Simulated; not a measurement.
## BNH$_{4}$Cl$_{2}$: molecular dynamics (part 1 of 3)

The run: molecular dynamics of BNH$_{4}$Cl$_{2}$. Method and program: RKS PBE/6-31G*.

It belongs to a series of runs on one base structure; here: dynamics from the highest image of the converged band. Figures and captions count atoms from 1; the log counts them from 0 in places.

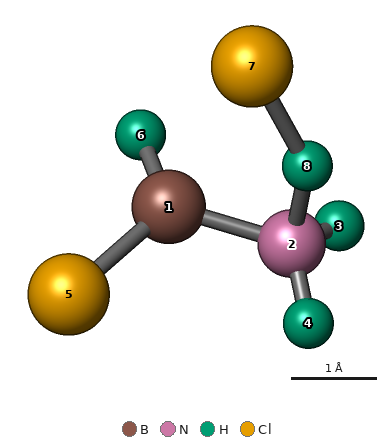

**Figure 1.** The structure as given in the input (ball-and-stick view, seen at a tilt; atoms are numbered from 1 in the order of the input). Bond lengths as drawn: B–Cl 1.76 Å, B–H 1.19 Å, B–N 1.51 Å, Cl–H 1.59 Å and H–N 1.03 to 1.30 Å.

Input:
```yaml
crystal:
  periodic: [false, false, false]
  atoms:
    - { symbol: B, position_ang: [0.05664, -0.000569, 0.22898] }
    - { symbol: "N", position_ang: [0.063511, -0.102516, 1.735231] }
    - { symbol: H, position_ang: [-0.831108, 0.08111, 2.201571] }
    - { symbol: H, position_ang: [0.845706, 0.338883, 2.231045] }
    - { symbol: Cl, position_ang: [1.502225, 0.62997, -0.545433] }
    - { symbol: H, position_ang: [-0.979134, -0.090559, -0.356228] }
    - { symbol: Cl, position_ang: [0.390271, -2.588656, 0.574507] }
    - { symbol: H, position_ang: [0.239189, -1.378461, 1.591427] }
basis:
  gaussian: { orbitals: "6-31G*" }
hamiltonian:
  xc: pbe
md:
  timestep: 0.5
  n_steps: 200
  ensemble: nve
  temperature: 300.0
  initial_velocities: maxwell_boltzmann
  seed: 4280
```

Run on 1 thread of Arm Neoverse V2, 24 GiB of memory available, shared host.

Launch command:
```bash
dft run input.yaml --threads 1 --pin off --max-ram 2048MiB --backend cpu --events-out ev --progress --plain --runs-dir out
```

The program's output:
```
Engine: dft, aarch64-unknown-linux-gnu
Functional definition: PBE
  parameter kappa = 0.804
  parameter beta = 0.06672455060314922
  exchange = pbe_x(kappa = kappa, mu = beta*pi^2/3)
  correlation = pbe_c(beta = beta)
959 factors; their error is unknown
mean field evaluation 1: about -27259.5566 eV, gradient 4.8e1 eV
mean field evaluation 2: about -27252.1069 eV, gradient 7.4e1 eV
mean field evaluation 4: about -27264.1263 eV, gradient 3.7e0 eV
mean field evaluation 8: about -27264.1679 eV, gradient 6.2e-2 eV
mean field evaluation 16: about -27264.1240 eV, gradient 3.1e-5 eV
mean field -27264.12400473 eV, -1001.9380768870 hartree, gradient 3.1e-5 eV, S^2 0.000000; 0 other end points of the search recorded, 0 dependent functions left out
the calculation of the forces begins
reference -27264.12403165 eV, -1001.9380778763 hartree; 25, 25 occupied and 51, 51 virtual orbitals, 959 factors
md step     0: t =     0.00 fs  T =   300.0 K  F+E_penalty+E_count = -27264.12400473 eV  E_kin = 0.232668 eV  conserved = -27263.89133674 eV  (26 SCF iters)
these checks for a lower state are left out or cut short: starts, cluster_reference, orbital_swaps, neighbouring_geometries, increment
959 factors; their error is unknown
mean field -27264.11821103 eV, -1001.9378639723 hartree, gradient 1.1e-5 eV, S^2 0.000000; 0 other end points of the search recorded, 0 dependent functions left out
the calculation of the forces begins
reference -27264.11823798 eV, -1001.9378649628 hartree; 25, 25 occupied and 51, 51 virtual orbitals, 959 factors
md step     1: t =     0.50 fs  T =   292.7 K  F+E_penalty+E_count = -27264.11821103 eV  E_kin = 0.227008 eV  conserved = -27263.89120340 eV  (29 SCF iters)
[... from here on the SCF iterations and repeated set-up lines of each step are left out, up to the last step ...]
md step     2: t =     1.00 fs  T =   273.2 K  F+E_penalty+E_count = -27264.10281725 eV  E_kin = 0.211897 eV  conserved = -27263.89092031 eV  (29 SCF iters)
md step     3: t =     1.50 fs  T =   247.0 K  F+E_penalty+E_count = -27264.08218537 eV  E_kin = 0.191585 eV  conserved = -27263.89059992 eV  (29 SCF iters)
md step     4: t =     2.00 fs  T =   220.5 K  F+E_penalty+E_count = -27264.06134245 eV  E_kin = 0.171004 eV  conserved = -27263.89033877 eV  (29 SCF iters)
md step     5: t =     2.50 fs  T =   198.9 K  F+E_penalty+E_count = -27264.04443057 eV  E_kin = 0.154231 eV  conserved = -27263.89019968 eV  (29 SCF iters)
md step     6: t =     3.00 fs  T =   185.0 K  F+E_penalty+E_count = -27264.03367115 eV  E_kin = 0.143462 eV  conserved = -27263.89020949 eV  (29 SCF iters)
md step     7: t =     3.50 fs  T =   178.7 K  F+E_penalty+E_count = -27264.02891493 eV  E_kin = 0.138554 eV  conserved = -27263.89036090 eV  (30 SCF iters)
md step     8: t =     4.00 fs  T =   176.8 K  F+E_penalty+E_count = -27264.02776771 eV  E_kin = 0.137156 eV  conserved = -27263.89061171 eV  (31 SCF iters)
md step     9: t =     4.50 fs  T =   174.6 K  F+E_penalty+E_count = -27264.02629373 eV  E_kin = 0.135408 eV  conserved = -27263.89088539 eV  (30 SCF iters)
md step    10: t =     5.00 fs  T =   166.6 K  F+E_penalty+E_count = -27264.02027501 eV  E_kin = 0.129198 eV  conserved = -27263.89107715 eV  (30 SCF iters)
md step    11: t =     5.50 fs  T =   149.3 K  F+E_penalty+E_count = -27264.00686737 eV  E_kin = 0.115783 eV  conserved = -27263.89108407 eV  (31 SCF iters)
md step    12: t =     6.00 fs  T =   122.9 K  F+E_penalty+E_count = -27263.98616548 eV  E_kin = 0.095308 eV  conserved = -27263.89085797 eV  (30 SCF iters)
md step    13: t =     6.50 fs  T =    92.1 K  F+E_penalty+E_count = -27263.96185781 eV  E_kin = 0.071397 eV  conserved = -27263.89046071 eV  (30 SCF iters)
md step    14: t =     7.00 fs  T =    64.6 K  F+E_penalty+E_count = -27263.94018811 eV  E_kin = 0.050121 eV  conserved = -27263.89006707 eV  (30 SCF iters)
md step    15: t =     7.50 fs  T =    48.2 K  F+E_penalty+E_count = -27263.92724972 eV  E_kin = 0.037370 eV  conserved = -27263.88987981 eV  (31 SCF iters)
md step    16: t =     8.00 fs  T =    46.3 K  F+E_penalty+E_count = -27263.92592925 eV  E_kin = 0.035933 eV  conserved = -27263.88999619 eV  (30 SCF iters)
md step    17: t =     8.50 fs  T =    56.9 K  F+E_penalty+E_count = -27263.93444852 eV  E_kin = 0.044108 eV  conserved = -27263.89034004 eV  (27 SCF iters)
md step    18: t =     9.00 fs  T =    73.2 K  F+E_penalty+E_count = -27263.94748851 eV  E_kin = 0.056767 eV  conserved = -27263.89072159 eV  (30 SCF iters)
md step    19: t =     9.50 fs  T =    87.8 K  F+E_penalty+E_count = -27263.95904059 eV  E_kin = 0.068076 eV  conserved = -27263.89096478 eV  (31 SCF iters)
md step    20: t =    10.00 fs  T =    95.6 K  F+E_penalty+E_count = -27263.96512738 eV  E_kin = 0.074134 eV  conserved = -27263.89099381 eV  (30 SCF iters)
md step    21: t =    10.50 fs  T =    95.7 K  F+E_penalty+E_count = -27263.96505922 eV  E_kin = 0.074221 eV  conserved = -27263.89083773 eV  (30 SCF iters)
md step    22: t =    11.00 fs  T =    90.9 K  F+E_penalty+E_count = -27263.96108018 eV  E_kin = 0.070496 eV  conserved = -27263.89058446 eV  (30 SCF iters)
md step    23: t =    11.50 fs  T =    86.0 K  F+E_penalty+E_count = -27263.95704764 eV  E_kin = 0.066716 eV  conserved = -27263.89033151 eV  (30 SCF iters)
md step    24: t =    12.00 fs  T =    86.1 K  F+E_penalty+E_count = -27263.95689790 eV  E_kin = 0.066741 eV  conserved = -27263.89015670 eV  (31 SCF iters)
md step    25: t =    12.50 fs  T =    94.5 K  F+E_penalty+E_count = -27263.96338466 eV  E_kin = 0.073277 eV  conserved = -27263.89010722 eV  (30 SCF iters)
md step    26: t =    13.00 fs  T =   112.3 K  F+E_penalty+E_count = -27263.97729346 eV  E_kin = 0.087094 eV  conserved = -27263.89019910 eV  (30 SCF iters)
md step    27: t =    13.50 fs  T =   137.7 K  F+E_penalty+E_count = -27263.99717683 eV  E_kin = 0.106762 eV  conserved = -27263.89041533 eV  (31 SCF iters)
md step    28: t =    14.00 fs  T =   166.2 K  F+E_penalty+E_count = -27264.01963071 eV  E_kin = 0.128926 eV  conserved = -27263.89070511 eV  (30 SCF iters)
md step    29: t =    14.50 fs  T =   192.3 K  F+E_penalty+E_count = -27264.04013026 eV  E_kin = 0.149145 eV  conserved = -27263.89098498 eV  (31 SCF iters)
md step    30: t =    15.00 fs  T =   210.5 K  F+E_penalty+E_count = -27264.05438216 eV  E_kin = 0.163232 eV  conserved = -27263.89115016 eV  (31 SCF iters)
md step    31: t =    15.50 fs  T =   217.7 K  F+E_penalty+E_count = -27264.05994551 eV  E_kin = 0.168831 eV  conserved = -27263.89111422 eV  (31 SCF iters)
md step    32: t =    16.00 fs  T =   214.9 K  F+E_penalty+E_count = -27264.05751213 eV  E_kin = 0.166647 eV  conserved = -27263.89086463 eV  (31 SCF iters)
md step    33: t =    16.50 fs  T =   207.0 K  F+E_penalty+E_count = -27264.05101285 eV  E_kin = 0.160511 eV  conserved = -27263.89050232 eV  (31 SCF iters)
md step    34: t =    17.00 fs  T =   200.9 K  F+E_penalty+E_count = -27264.04601654 eV  E_kin = 0.155803 eV  conserved = -27263.89021362 eV  (31 SCF iters)
md step    35: t =    17.50 fs  T =   202.1 K  F+E_penalty+E_count = -27264.04690951 eV  E_kin = 0.156747 eV  conserved = -27263.89016244 eV  (28 SCF iters)
md step    36: t =    18.00 fs  T =   211.6 K  F+E_penalty+E_count = -27264.05445567 eV  E_kin = 0.164078 eV  conserved = -27263.89037790 eV  (30 SCF iters)
md step    37: t =    18.50 fs  T =   225.2 K  F+E_penalty+E_count = -27264.06536696 eV  E_kin = 0.174631 eV  conserved = -27263.89073557 eV  (31 SCF iters)
md step    38: t =    19.00 fs  T =   236.1 K  F+E_penalty+E_count = -27264.07415348 eV  E_kin = 0.183106 eV  conserved = -27263.89104770 eV  (31 SCF iters)
md step    39: t =    19.50 fs  T =   238.3 K  F+E_penalty+E_count = -27264.07595680 eV  E_kin = 0.184780 eV  conserved = -27263.89117719 eV  (31 SCF iters)
md step    40: t =    20.00 fs  T =   229.0 K  F+E_penalty+E_count = -27264.06868064 eV  E_kin = 0.177588 eV  conserved = -27263.89109217 eV  (30 SCF iters)
md step    41: t =    20.50 fs  T =   209.8 K  F+E_penalty+E_count = -27264.05355268 eV  E_kin = 0.162703 eV  conserved = -27263.89084994 eV  (31 SCF iters)
md step    42: t =    21.00 fs  T =   185.3 K  F+E_penalty+E_count = -27264.03429589 eV  E_kin = 0.143747 eV  conserved = -27263.89054922 eV  (31 SCF iters)
md step    43: t =    21.50 fs  T =   161.6 K  F+E_penalty+E_count = -27264.01560953 eV  E_kin = 0.125323 eV  conserved = -27263.89028701 eV  (31 SCF iters)
md step    44: t =    22.00 fs  T =   143.8 K  F+E_penalty+E_count = -27264.00162796 eV  E_kin = 0.111493 eV  conserved = -27263.89013522 eV  (31 SCF iters)
md step    45: t =    22.50 fs  T =   134.9 K  F+E_penalty+E_count = -27263.99475443 eV  E_kin = 0.104622 eV  conserved = -27263.89013223 eV  (30 SCF iters)
md step    46: t =    23.00 fs  T =   135.1 K  F+E_penalty+E_count = -27263.99503374 eV  E_kin = 0.104753 eV  conserved = -27263.89028070 eV  (30 SCF iters)
md step    47: t =    23.50 fs  T =   141.3 K  F+E_penalty+E_count = -27264.00011929 eV  E_kin = 0.109574 eV  conserved = -27263.89054532 eV  (31 SCF iters)
md step    48: t =    24.00 fs  T =   148.3 K  F+E_penalty+E_count = -27264.00587032 eV  E_kin = 0.115019 eV  conserved = -27263.89085090 eV  (31 SCF iters)
md step    49: t =    24.50 fs  T =   150.2 K  F+E_penalty+E_count = -27264.00758484 eV  E_kin = 0.116495 eV  conserved = -27263.89108937 eV  (31 SCF iters)
md step    50: t =    25.00 fs  T =   142.6 K  F+E_penalty+E_count = -27264.00171797 eV  E_kin = 0.110571 eV  conserved = -27263.89114709 eV  (31 SCF iters)
md step    51: t =    25.50 fs  T =   124.6 K  F+E_penalty+E_count = -27263.98760973 eV  E_kin = 0.096648 eV  conserved = -27263.89096140 eV  (31 SCF iters)
md step    52: t =    26.00 fs  T =   100.3 K  F+E_penalty+E_count = -27263.96836391 eV  E_kin = 0.077784 eV  conserved = -27263.89058012 eV  (31 SCF iters)
md step    53: t =    26.50 fs  T =    77.2 K  F+E_penalty+E_count = -27263.95001341 eV  E_kin = 0.059840 eV  conserved = -27263.89017355 eV  (31 SCF iters)
md step    54: t =    27.00 fs  T =    63.1 K  F+E_penalty+E_count = -27263.93887465 eV  E_kin = 0.048920 eV  conserved = -27263.88995431 eV  (28 SCF iters)
md step    55: t =    27.50 fs  T =    62.3 K  F+E_penalty+E_count = -27263.93833490 eV  E_kin = 0.048295 eV  conserved = -27263.89003997 eV  (31 SCF iters)
md step    56: t =    28.00 fs  T =    73.1 K  F+E_penalty+E_count = -27263.94708526 eV  E_kin = 0.056712 eV  conserved = -27263.89037278 eV  (31 SCF iters)
md step    57: t =    28.50 fs  T =    89.2 K  F+E_penalty+E_count = -27263.95997848 eV  E_kin = 0.069213 eV  conserved = -27263.89076544 eV  (31 SCF iters)
md step    58: t =    29.00 fs  T =   102.9 K  F+E_penalty+E_count = -27263.97084696 eV  E_kin = 0.079819 eV  conserved = -27263.89102800 eV  (31 SCF iters)
md step    59: t =    29.50 fs  T =   108.8 K  F+E_penalty+E_count = -27263.97542943 eV  E_kin = 0.084363 eV  conserved = -27263.89106644 eV  (30 SCF iters)
md step    60: t =    30.00 fs  T =   105.7 K  F+E_penalty+E_count = -27263.97290188 eV  E_kin = 0.082002 eV  conserved = -27263.89089946 eV  (31 SCF iters)
md step    61: t =    30.50 fs  T =    96.8 K  F+E_penalty+E_count = -27263.96568206 eV  E_kin = 0.075065 eV  conserved = -27263.89061697 eV  (31 SCF iters)
md step    62: t =    31.00 fs  T =    87.4 K  F+E_penalty+E_count = -27263.95808472 eV  E_kin = 0.067758 eV  conserved = -27263.89032664 eV  (31 SCF iters)
md step    63: t =    31.50 fs  T =    83.2 K  F+E_penalty+E_count = -27263.95463496 eV  E_kin = 0.064517 eV  conserved = -27263.89011772 eV  (31 SCF iters)
md step    64: t =    32.00 fs  T =    88.4 K  F+E_penalty+E_count = -27263.95862564 eV  E_kin = 0.068580 eV  conserved = -27263.89004608 eV  (30 SCF iters)
md step    65: t =    32.50 fs  T =   104.5 K  F+E_penalty+E_count = -27263.97119559 eV  E_kin = 0.081065 eV  conserved = -27263.89013040 eV  (31 SCF iters)
md step    66: t =    33.00 fs  T =   129.8 K  F+E_penalty+E_count = -27263.99101517 eV  E_kin = 0.100663 eV  conserved = -27263.89035179 eV  (30 SCF iters)
md step    67: t =    33.50 fs  T =   159.8 K  F+E_penalty+E_count = -27264.01459993 eV  E_kin = 0.123948 eV  conserved = -27263.89065230 eV  (30 SCF iters)
md step    68: t =    34.00 fs  T =   188.7 K  F+E_penalty+E_count = -27264.03725714 eV  E_kin = 0.146318 eV  conserved = -27263.89093885 eV  (30 SCF iters)
md step    69: t =    34.50 fs  T =   210.8 K  F+E_penalty+E_count = -27264.05457646 eV  E_kin = 0.163475 eV  conserved = -27263.89110146 eV  (30 SCF iters)
md step    70: t =    35.00 fs  T =   223.2 K  F+E_penalty+E_count = -27264.06413592 eV  E_kin = 0.173080 eV  conserved = -27263.89105630 eV  (30 SCF iters)
md step    71: t =    35.50 fs  T =   226.9 K  F+E_penalty+E_count = -27264.06674376 eV  E_kin = 0.175941 eV  conserved = -27263.89080240 eV  (30 SCF iters)
md step    72: t =    36.00 fs  T =   226.8 K  F+E_penalty+E_count = -27264.06637533 eV  E_kin = 0.175922 eV  conserved = -27263.89045370 eV  (29 SCF iters)
md step    73: t =    36.50 fs  T =   229.8 K  F+E_penalty+E_count = -27264.06839222 eV  E_kin = 0.178195 eV  conserved = -27263.89019725 eV  (29 SCF iters)
md step    74: t =    37.00 fs  T =   240.5 K  F+E_penalty+E_count = -27264.07671597 eV  E_kin = 0.186534 eV  conserved = -27263.89018211 eV  (29 SCF iters)
md step    75: t =    37.50 fs  T =   259.4 K  F+E_penalty+E_count = -27264.09160276 eV  E_kin = 0.201184 eV  conserved = -27263.89041872 eV  (30 SCF iters)
md step    76: t =    38.00 fs  T =   282.0 K  F+E_penalty+E_count = -27264.10947871 eV  E_kin = 0.218702 eV  conserved = -27263.89077649 eV  (29 SCF iters)
md step    77: t =    38.50 fs  T =   301.5 K  F+E_penalty+E_count = -27264.12488483 eV  E_kin = 0.233810 eV  conserved = -27263.89107492 eV  (29 SCF iters)
md step    78: t =    39.00 fs  T =   312.0 K  F+E_penalty+E_count = -27264.13320144 eV  E_kin = 0.242012 eV  conserved = -27263.89118988 eV  (30 SCF iters)
md step    79: t =    39.50 fs  T =   311.4 K  F+E_penalty+E_count = -27264.13258782 eV  E_kin = 0.241490 eV  conserved = -27263.89109815 eV  (29 SCF iters)
md step    80: t =    40.00 fs  T =   301.1 K  F+E_penalty+E_count = -27264.12440524 eV  E_kin = 0.233546 eV  conserved = -27263.89085968 eV  (30 SCF iters)
md step    81: t =    40.50 fs  T =   286.0 K  F+E_penalty+E_count = -27264.11234235 eV  E_kin = 0.221771 eV  conserved = -27263.89057092 eV  (29 SCF iters)
md step    82: t =    41.00 fs  T =   271.6 K  F+E_penalty+E_count = -27264.10092750 eV  E_kin = 0.210603 eV  conserved = -27263.89032402 eV  (30 SCF iters)
md step    83: t =    41.50 fs  T =   262.9 K  F+E_penalty+E_count = -27264.09406346 eV  E_kin = 0.203878 eV  conserved = -27263.89018502 eV  (30 SCF iters)
md step    84: t =    42.00 fs  T =   262.7 K  F+E_penalty+E_count = -27264.09395449 eV  E_kin = 0.203768 eV  conserved = -27263.89018676 eV  (30 SCF iters)
md step    85: t =    42.50 fs  T =   271.1 K  F+E_penalty+E_count = -27264.10056755 eV  E_kin = 0.210240 eV  conserved = -27263.89032787 eV  (30 SCF iters)
md step    86: t =    43.00 fs  T =   285.1 K  F+E_penalty+E_count = -27264.11166018 eV  E_kin = 0.221088 eV  conserved = -27263.89057265 eV  (30 SCF iters)
md step    87: t =    43.50 fs  T =   299.8 K  F+E_penalty+E_count = -27264.12337951 eV  E_kin = 0.232529 eV  conserved = -27263.89085071 eV  (30 SCF iters)
md step    88: t =    44.00 fs  T =   309.9 K  F+E_penalty+E_count = -27264.13140700 eV  E_kin = 0.240341 eV  conserved = -27263.89106593 eV  (30 SCF iters)
md step    89: t =    44.50 fs  T =   311.2 K  F+E_penalty+E_count = -27264.13248504 eV  E_kin = 0.241364 eV  conserved = -27263.89112152 eV  (30 SCF iters)
md step    90: t =    45.00 fs  T =   302.9 K  F+E_penalty+E_count = -27264.12590222 eV  E_kin = 0.234937 eV  conserved = -27263.89096499 eV  (30 SCF iters)
md step    91: t =    45.50 fs  T =   288.3 K  F+E_penalty+E_count = -27264.11424078 eV  E_kin = 0.223606 eV  conserved = -27263.89063497 eV  (30 SCF iters)
md step    92: t =    46.00 fs  T =   273.9 K  F+E_penalty+E_count = -27264.10271131 eV  E_kin = 0.212442 eV  conserved = -27263.89026956 eV  (30 SCF iters)
md step    93: t =    46.50 fs  T =   266.9 K  F+E_penalty+E_count = -27264.09700640 eV  E_kin = 0.206961 eV  conserved = -27263.89004562 eV  (27 SCF iters)
md step    94: t =    47.00 fs  T =   271.5 K  F+E_penalty+E_count = -27264.10061495 eV  E_kin = 0.210541 eV  conserved = -27263.89007380 eV  (30 SCF iters)
md step    95: t =    47.50 fs  T =   287.3 K  F+E_penalty+E_count = -27264.11315104 eV  E_kin = 0.222823 eV  conserved = -27263.89032770 eV  (30 SCF iters)
md step    96: t =    48.00 fs  T =   309.5 K  F+E_penalty+E_count = -27264.13073397 eV  E_kin = 0.240068 eV  conserved = -27263.89066622 eV  (30 SCF iters)
md step    97: t =    48.50 fs  T =   331.6 K  F+E_penalty+E_count = -27264.14810620 eV  E_kin = 0.257181 eV  conserved = -27263.89092537 eV  (30 SCF iters)
md step    98: t =    49.00 fs  T =   348.3 K  F+E_penalty+E_count = -27264.16114265 eV  E_kin = 0.270138 eV  conserved = -27263.89100510 eV  (30 SCF iters)
md step    99: t =    49.50 fs  T =   357.9 K  F+E_penalty+E_count = -27264.16844405 eV  E_kin = 0.277546 eV  conserved = -27263.89089810 eV  (30 SCF iters)
md step   100: t =    50.00 fs  T =   362.1 K  F+E_penalty+E_count = -27264.17152682 eV  E_kin = 0.280860 eV  conserved = -27263.89066634 eV  (30 SCF iters)
md step   101: t =    50.50 fs  T =   365.6 K  F+E_penalty+E_count = -27264.17392007 eV  E_kin = 0.283522 eV  conserved = -27263.89039783 eV  (30 SCF iters)
md step   102: t =    51.00 fs  T =   373.4 K  F+E_penalty+E_count = -27264.17980116 eV  E_kin = 0.289627 eV  conserved = -27263.89017409 eV  (30 SCF iters)
md step   103: t =    51.50 fs  T =   390.2 K  F+E_penalty+E_count = -27264.19269207 eV  E_kin = 0.302638 eV  conserved = -27263.89005419 eV  (30 SCF iters)
md step   104: t =    52.00 fs  T =   418.3 K  F+E_penalty+E_count = -27264.21449611 eV  E_kin = 0.324427 eV  conserved = -27263.89006960 eV  (29 SCF iters)
md step   105: t =    52.50 fs  T =   457.4 K  F+E_penalty+E_count = -27264.24498110 eV  E_kin = 0.354759 eV  conserved = -27263.89022214 eV  (31 SCF iters)
md step   106: t =    53.00 fs  T =   504.5 K  F+E_penalty+E_count = -27264.28176040 eV  E_kin = 0.391280 eV  conserved = -27263.89048045 eV  (31 SCF iters)
```
